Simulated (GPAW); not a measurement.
# Eigenchannels: alkanedithiol-2 between two Pt chains

The transmission of alkanedithiol-2 between two Pt chains is taken apart here into eigenchannels, independent ways through the junction (PBE in GPAW, DZP basis). They are numbered by size at each energy, so that one number can stand for different waves at different energies. Spin–orbit coupling is left out. Both spins are treated alike.

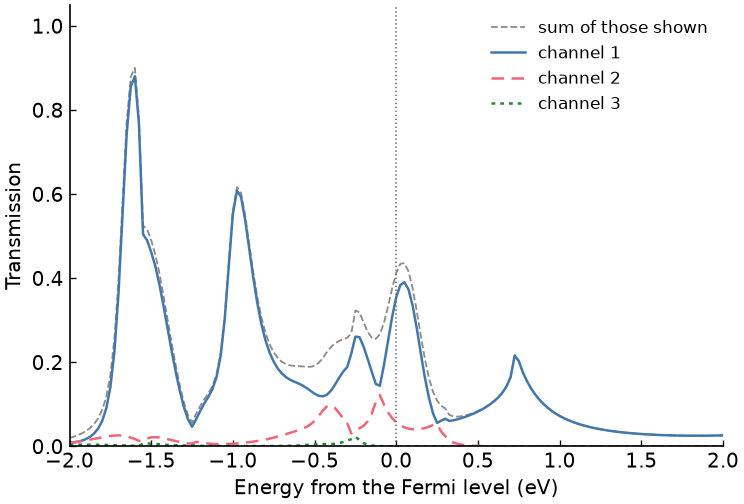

At the Fermi level channel 1, channel 2 and channel 3 pass 0.36, 0.06 and 0.00 of an electron wave for each spin; at low temperature one of them carries about 85 % of the current. The leads are straight, evenly spaced chains, which a free chain of such atoms needn't be. Between the leads the chain isn't straight: an atom stands 1.1 Å off the axis.

Unless a measurement is named, the values are calculated.

Run time: 4.6 min on 1 thread of Arm Neoverse V2, shared host (GPAW, transmission, PBE, LCAO, H2Pt8CS, 24 atoms, k-mesh 1×1×2, basis dzp, transverse mesh 1×1).
